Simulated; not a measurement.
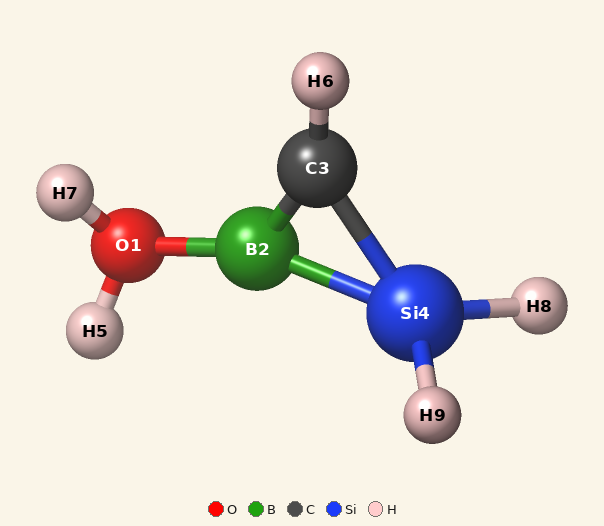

The geometry was computed by an optimisation with PBE0-D4/def2-TZVP. No frequency run is at hand to confirm it as a minimum.

Estimate the angles B2–O1–H5, B2–O1–H7, O1–B2–C3, O1–B2–Si4, C3–B2–Si4, B2–C3–Si4, B2–C3–H6, Si4–C3–H6, B2–Si4–C3, B2–Si4–H8, B2–Si4–H9, C3–Si4–H8, C3–Si4–H9.

```
    angle  degrees
 B2–O1–H5    112.1
 B2–O1–H7    111.5
 O1–B2–C3    134.8
O1–B2–Si4    157.8
C3–B2–Si4     67.3
B2–C3–Si4     68.6
 B2–C3–H6    151.5
Si4–C3–H6    139.9
B2–Si4–C3     44.1
B2–Si4–H8    125.4
B2–Si4–H9    125.3
C3–Si4–H8    121.5
C3–Si4–H9    121.1
```

The PBE0-D4/def2-TZVP run behind this (9 atoms in its input) took 25 s of wall time on 2 threads of Arm Neoverse V2. The host was shared, and the program was a development build.
